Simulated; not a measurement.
## Electronic structure of CH₄F₂OSi in real space

Input file:

```
crystal:
  periodic: [false, false, false]
  atoms:
    - { symbol: Si, position_ang: [0.0, 0.0, 0.0] }
    - { symbol: H, position_ang: [0.8436, 0.0, 1.4296] }
    - { symbol: O, position_ang: [1.8237, 0.0, 0.457] }
    - { symbol: C, position_ang: [2.5898, -1.1632, 0.1804] }
    - { symbol: H, position_ang: [1.9581, -1.9052, -0.3511] }
    - { symbol: H, position_ang: [3.4574, -0.8926, -0.4569] }
    - { symbol: H, position_ang: [2.9536, -1.6023, 1.1328] }
    - { symbol: F, position_ang: [-0.7489, 1.2974, -0.5295] }
    - { symbol: F, position_ang: [-0.7489, -1.2974, -0.5295] }
basis:
  gaussian: { orbitals: def2-SVP }
hamiltonian:
  xc: pbe0
relax:
  f_tol: 0.15
  max_steps: 25
  restrain:
    - { distance: [1, 2], at: 2.21, k: 30.0 }
    - { distance: [0, 1], at: 1.46, k: 30.0 }
    - { distance: [0, 2], at: 1.68, k: 30.0 }
output:
  orbitals: {}
```

Command:

```sh
dft run input.yaml --threads 2 --pin off --max-ram 3072MiB --backend cpu --events-out ev --progress --plain --runs-dir out
```

The fields are those of the run's last geometry, not of the input's.

Not at a stationary point (largest force 1.4 eV/Å).

Method: RKS PBE0/def2-SVP.

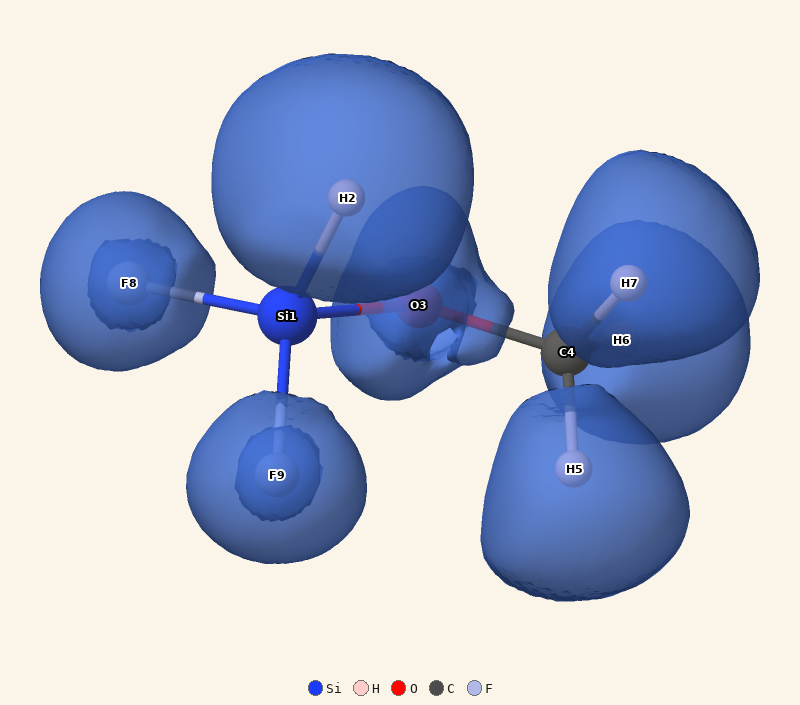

Figure 1. Isosurface of the electron localisation function at 0.75 (blue), seen at a tilt. Core shells and regions of very low density are left out.

Question: Describe the localisation domains.

Answer: The surface consists of four regions around hydrogen nuclei, one region on O in which the atom's valence shell and bonds are merged and two regions wrapped around F (its lone pairs, merged into a ring or cap). Profiles from the grid: C–O (1.40 Å): the ELF peaks at about 0.90 between the atoms: a polar covalent bond. Si–F (1.60 Å): the ELF peaks at about 0.85 in the valence shell of F, 0.6 Å from its nucleus, and is about 0.45 at the midpoint.

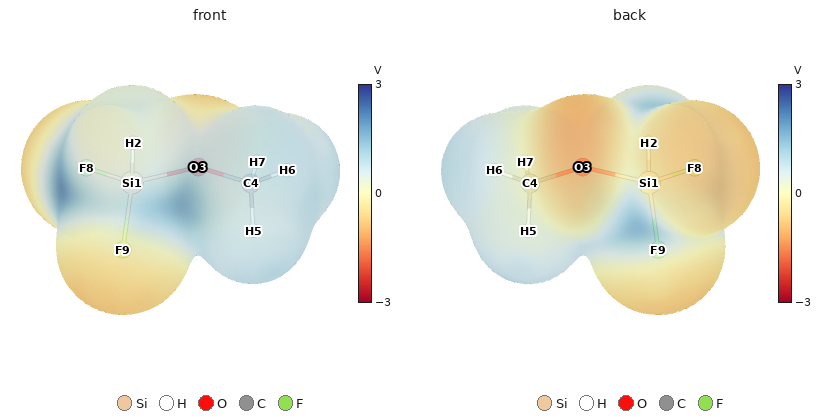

Figure 2. The molecular electrostatic potential painted on the density surface at 0.002 e/bohr³, seen from the front and from behind; red is negative and blue positive.

Question: Describe the electrostatic potential map.

Answer: The most negative region (about −1.1 V, or −25 kcal/mol for a unit charge) lies over O3, the most positive (about +1.9 V, or +44 kcal/mol for a unit charge) over Si1. O3 is a likely acceptor of a hydrogen bond.

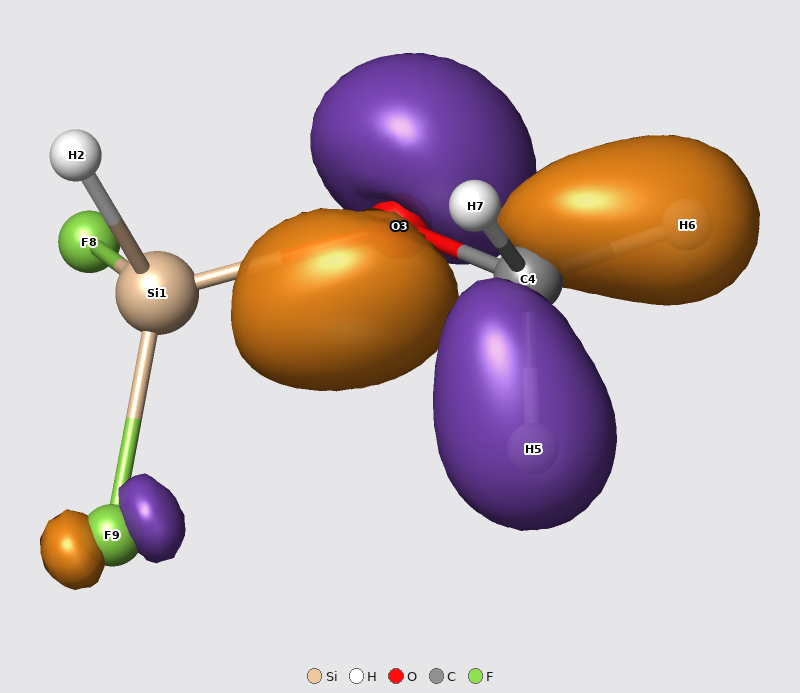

Figure 3. The HOMO−1 at ±0.2 Å⁻³ᐟ² (orange and purple are the two phases), seen at a tilt.

Question: What is the character of this orbital?

Answer: Its weight (Hirshfeld) is mainly on O3 (about 50 %), C4 (about 15 %), H5 (about 10 %), H6 (about 10 %) and Si1 (about 10 %). Its energy is −9.16 eV.

Run time: the PBE0/def2-SVP relaxation behind this (9 atoms in its input) needed 15 s of wall time on 2 threads of AMD EPYC 7R43 (Zen 3), with a peak memory of 0.2 GiB. The host was shared with other jobs. The program was a development build.
